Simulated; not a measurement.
# Sr on the Pd(100) surface

Sr atoms on one face of a Pd(100) slab of four planes, one for every nine atoms of the outermost plane. The atoms were relaxed with PBE. Deeper planes are drawn paler.

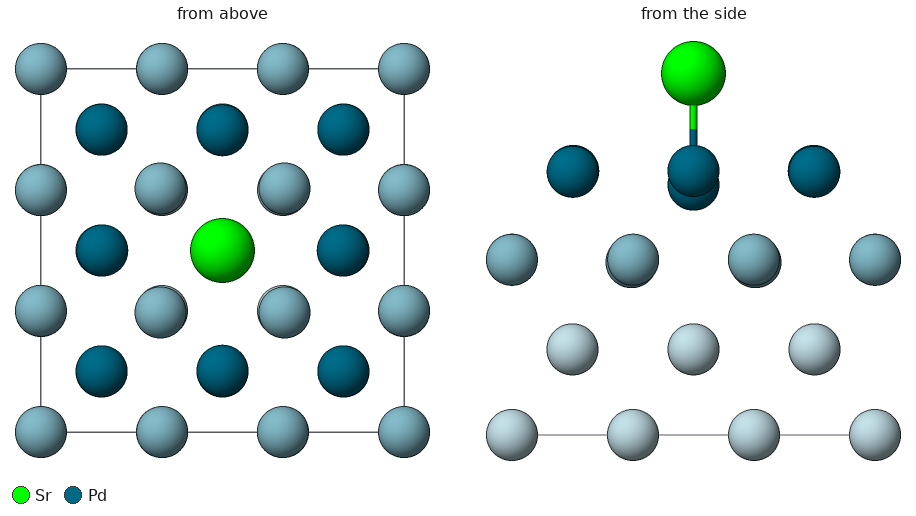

Each Sr sits on top of one atom, 2.26 Å above the outermost plane of Pd, with Sr–Pd distances of 2.53 Å. Whether another site would be lower in energy isn't told by this run.

The run (relaxation of atoms, PBE, SrPd36, 37 atoms, k-mesh 4×4×1, cutoff 420 eV) took 22 min on 4 threads of Intel Xeon Platinum 8375C at 2.90GHz (Ice Lake), shared host.
